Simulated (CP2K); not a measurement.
# PM3 run of C10H7I (1-iodonaphthalene)

Aim: the energy difference between two shapes of C10H7I (1-iodonaphthalene) at PM3, from 2 runs. 

The results are computed with CP2K 2026.2.

## 1. The structure to begin with

C10H7I has 18 atoms, charge 0, and is taken as a singlet. SMILES: `Ic1cccc2ccccc12`. The coordinates come from a GFN2-xTB relaxation.

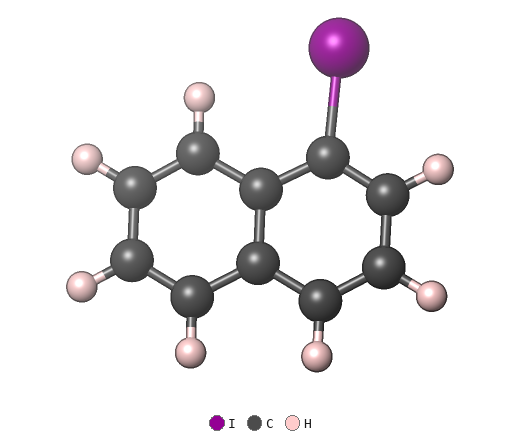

Viewed from a chosen angle; iodine purple, carbon dark grey, hydrogen pink.

## 2. The energy at PM3

qs.inp reads:

```
&GLOBAL
   PROJECT qs
   RUN_TYPE ENERGY
   PRINT_LEVEL MEDIUM
&END GLOBAL

&FORCE_EVAL
   METHOD Quickstep
   &DFT
      CHARGE 0
      MULTIPLICITY 1
      &QS
         METHOD PM3
         EPS_DEFAULT 1.0E-10
         &SE
            &COULOMB
               CUTOFF [angstrom] 50
               RC_RANGE [angstrom] 0
            &END COULOMB
            &EXCHANGE
               CUTOFF [angstrom] 50
               RC_RANGE [angstrom] 0
            &END EXCHANGE
         &END SE
      &END QS
      # cluster boundary conditions
      &POISSON
         PERIODIC NONE
         POISSON_SOLVER ANALYTIC
      &END POISSON
      &SCF
         SCF_GUESS ATOMIC
         EPS_SCF 1.0E-06
         MAX_SCF 100
         ADDED_MOS 8
         &DIAGONALIZATION
            ALGORITHM STANDARD
         &END DIAGONALIZATION
         &MIXING
            METHOD DIRECT_P_MIXING
            ALPHA 0.4
         &END MIXING
      &END SCF
      # extra output
      &PRINT
         &MOMENTS
            PERIODIC F
            REFERENCE COM
            MAX_MOMENT 1
         &END MOMENTS
         &MO ON
            ENERGIES T
            OCCUPATION_NUMBERS T
            NDIGITS 6
            &EACH
               QS_SCF 0
            &END EACH
            ADD_LAST NUMERIC
         &END MO
         &HIRSHFELD OFF
         &END HIRSHFELD
      &END PRINT
   &END DFT
   # structure
   &SUBSYS
      # vacuum box
      &CELL
         ABC [angstrom] 17.6 16.3 18.4
         PERIODIC NONE
      &END CELL
      &COORD
         I      2.602850    -2.488500     0.875920
         C      1.472520    -1.046840    -0.198630
         C      1.899970    -0.724360    -1.455630
         C      1.195780     0.219550    -2.216510
         C      0.080850     0.819170    -1.705300
         C     -0.377260     0.503020    -0.409690
         C     -1.526110     1.116990     0.130940
         C     -1.964520     0.811410     1.387930
         C     -1.269480    -0.127890     2.162910
         C     -0.153760    -0.743480     1.668670
         C      0.327730    -0.452860     0.377150
         H      2.778580    -1.191540    -1.873420
         H      1.549250     0.461160    -3.207430
         H     -0.468510     1.546740    -2.284630
         H     -2.053340     1.839170    -0.475690
         H     -2.844930     1.288460     1.791760
         H     -1.621140    -0.364610     3.155780
         H      0.371510    -1.465580     2.275880
      &END COORD
      &TOPOLOGY
         &CENTER_COORDINATES
         &END CENTER_COORDINATES
      &END TOPOLOGY
   &END SUBSYS
&END FORCE_EVAL
```

Started as:

```bash
OMP_NUM_THREADS=1 cp2k.psmp qs.inp > qs.out
```

Output, cut to the lines that bear on the results:

```text
CP2K| version string:                                       CP2K version 2026.2
[...]
 GLOBAL| Method name                                                        CP2K
[...]
 GLOBAL| Run type                                                         ENERGY
[...]
                             - Atoms:                                         18
[...]
                             - Spherical basis functions:                     51
[...]
 Number of electrons:                                                         54
[...]
     1 P_Mix/Diag. 0.40E+00    0.0     0.68062951       -43.0104182542 -4.30E+01
[...]
    18 DIIS/Diag.  0.10E-06    0.0     0.00000062       -58.0614069088 -2.33E-11
  *** SCF run converged in    18 steps ***
  Core-core repulsion energy [eV]:                           6296.59539213947392
  Core Hamiltonian energy [eV]:                             -2453.46870923666347
  Two-electron integral energy [eV]:                       -10846.11582709867253
  Electronic energy [eV]:                                   -7876.52662278600019
  Total energy [eV]:                                        -1579.93123064652650
  Atomic reference energy [eV]:                              1583.15543128409649
  Heat of formation [kcal/mol]:                                74.35183891320145
[...]
 SE_DIPOLE| Moment [Debye]          0.76990456      -0.84469073       0.46038812
 SE_DIPOLE| Derivative [a.u.]       0.00000000       0.00000000       0.00000000
 ENERGY| Total FORCE_EVAL ( QS ) energy [hartree]            -58.061406908780157
[...]
```

Wall time 0.89 s (1 thread of Intel Xeon 6975P-C (Granite Rapids), shared host); peak memory 0.19 GiB.

## 3. The distorted shape, same level

qs.inp reads:

```
&GLOBAL
    PROJECT_NAME qs
    RUN_TYPE ENERGY
    PRINT_LEVEL MEDIUM
&END
&FORCE_EVAL
    METHOD QS
    &DFT
        &QS
            METHOD PM3
            EPS_DEFAULT 1.0E-10
            &SE
                &COULOMB
                    CUTOFF [angstrom] 50
                    RC_RANGE [angstrom] 0
                &END
                &EXCHANGE
                    CUTOFF [angstrom] 50
                    RC_RANGE [angstrom] 0
                &END
            &END
        &END
        &POISSON
            PERIODIC NONE
            POISSON_SOLVER ANALYTIC
        &END
        # SCF settings
        &SCF
            SCF_GUESS ATOMIC
            EPS_SCF 1.0E-06
            MAX_SCF 100
            ADDED_MOS 8
            &DIAGONALIZATION
                ALGORITHM STANDARD
            &END
            &MIXING
                METHOD DIRECT_P_MIXING
                ALPHA 0.4
            &END
        &END
        &PRINT
            &MOMENTS
                PERIODIC F
                REFERENCE COM
                MAX_MOMENT 1
            &END
            &MO ON
                ENERGIES T
                OCCUPATION_NUMBERS T
                NDIGITS 6
                &EACH
                    QS_SCF 0
                &END
                ADD_LAST NUMERIC
            &END
            &HIRSHFELD OFF
            &END
        &END
    &END
    # structure
    &SUBSYS
        # box in angstrom
        &CELL
            ABC 17.6 16.3 18.4
            PERIODIC NONE
        &END
        &COORD
            I      2.602006    -2.440590     0.896590
            C      1.499963    -1.107268    -0.066195
            C      1.930428    -0.723237    -1.504747
            C      1.173627     0.238923    -2.238684
            C      0.009342     0.682990    -1.724817
            C     -0.282398     0.432732    -0.343566
            C     -1.611272     1.088893     0.125327
            C     -1.997763     0.768949     1.361093
            C     -1.261377    -0.028034     2.176211
            C     -0.102880    -0.745611     1.669000
            C      0.338805    -0.448180     0.334155
            H      2.809192    -1.244109    -1.844679
            H      1.531653     0.495078    -3.263613
            H     -0.539643     1.574088    -2.237568
            H     -2.058829     1.886039    -0.518957
            H     -2.810762     1.346564     1.714130
            H     -1.619797    -0.346754     3.112321
            H      0.380067    -1.473589     2.287541
        &END
        &TOPOLOGY
            &CENTER_COORDINATES
            &END
        &END
    &END
&END
```

Started as:

```bash
OMP_NUM_THREADS=1 cp2k.psmp qs.inp > qs.out
```

Output, cut to the lines that bear on the results:

```text
CP2K| version string:                                       CP2K version 2026.2
[...]
 GLOBAL| Method name                                                        CP2K
[...]
 GLOBAL| Run type                                                         ENERGY
[...]
                             - Atoms:                                         18
[...]
                             - Spherical basis functions:                     51
[...]
 Number of electrons:                                                         54
[...]
     1 P_Mix/Diag. 0.40E+00    0.0     0.68073835       -43.0799061537 -4.31E+01
[...]
    20 DIIS/Diag.  0.11E-06    0.0     0.00000055       -57.9691439979 -4.86E-12
  *** SCF run converged in    20 steps ***
  Core-core repulsion energy [eV]:                           6289.37848348092393
  Core Hamiltonian energy [eV]:                             -2447.05120626444386
  Two-electron integral energy [eV]:                       -10839.49581275642413
  Electronic energy [eV]:                                   -7866.79911264265684
  Total energy [eV]:                                        -1577.42062916173222
  Atomic reference energy [eV]:                              1583.15543128409649
  Heat of formation [kcal/mol]:                               132.24768912721717
[...]
 SE_DIPOLE| Moment [Debye]         -0.12795893      -0.16700675       0.18976261
 SE_DIPOLE| Derivative [a.u.]       0.00000000       0.00000000       0.00000000
 ENERGY| Total FORCE_EVAL ( QS ) energy [hartree]            -57.969143997859163
[...]
```

Wall time 0.91 s (1 thread of Intel Xeon 6975P-C (Granite Rapids), shared host); peak memory 0.19 GiB.

## 4. What came out

At PM3:

| quantity | value |
| --- | --- |
| first shape: total energy | -58.06141 Eh |
| first shape: dipole moment | 1.23 D |
| first shape: HOMO energy | -8.86 eV |
| first shape: LUMO energy | -0.95 eV |
| first shape: HOMO–LUMO gap | 7.91 eV |
| first shape: heat of formation | 74.4 kcal/mol |
| distorted shape: total energy | -57.96914 Eh |
| distorted shape: dipole moment | 0.28 D |
| distorted shape: HOMO energy | -8.37 eV |
| distorted shape: LUMO energy | -0.78 eV |
| distorted shape: HOMO–LUMO gap | 7.59 eV |
| distorted shape: heat of formation | 132.2 kcal/mol |
| energy change with the atoms displaced | 2.511 eV |

What this shows: With the atoms displaced the energy rises by 2.51 eV (58 kcal/mol). The first shape isn't relaxed at this level, so the change isn't measured from a minimum.
